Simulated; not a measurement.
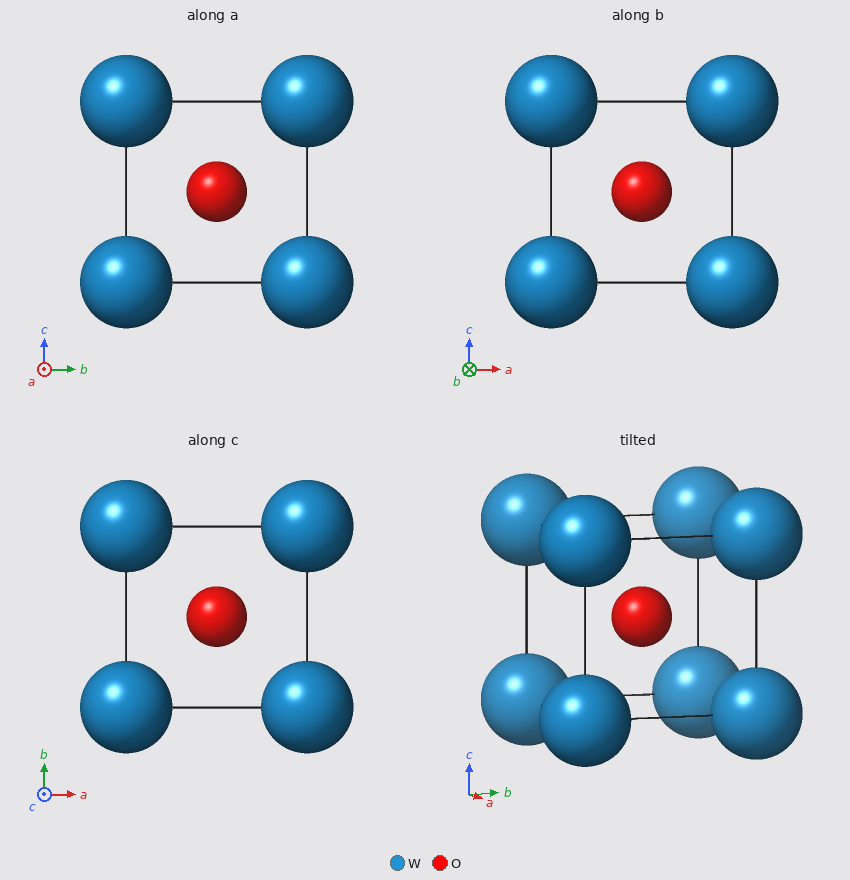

Crystal structure, spheres-only style, seen along the a axis, along the b axis, along the c axis and slightly off an axis. The edges of the conventional unit cell are marked.

Lattice parameters: a = 2.784 Å, b = 2.784 Å, c = 2.784 Å, α = 90.00°, β = 90.00°, γ = 90.00°. Put a along x and b in the xy plane.

Reconstruct the structure as a POSCAR file.

Answer.
```
W O
1.0
     2.784    0.000    0.000
     0.000    2.784    0.000
     0.000    0.000    2.784
W O
1 1
Direct
  0.0000 0.0000 0.0000
  0.5000 0.5000 0.5000
```

The cell started as a structure type filled with these elements by a generator (whether the compound takes this form wasn't checked). Earlier steps of the study, as a rule a relaxation of our own, may have changed the cell and positions, so they can lie some per cent off the listed ones. It was set up as input for a calculation with the program.

A run of the PBE+U single point behind this (2 atoms in its input) was stopped at its time limit after 3.1 min of wall time on one thread of Intel Xeon at 2.5 GHz (Skylake/Cascade Lake), with a peak memory of 1 GiB. The host was shared, and the program was a development build.
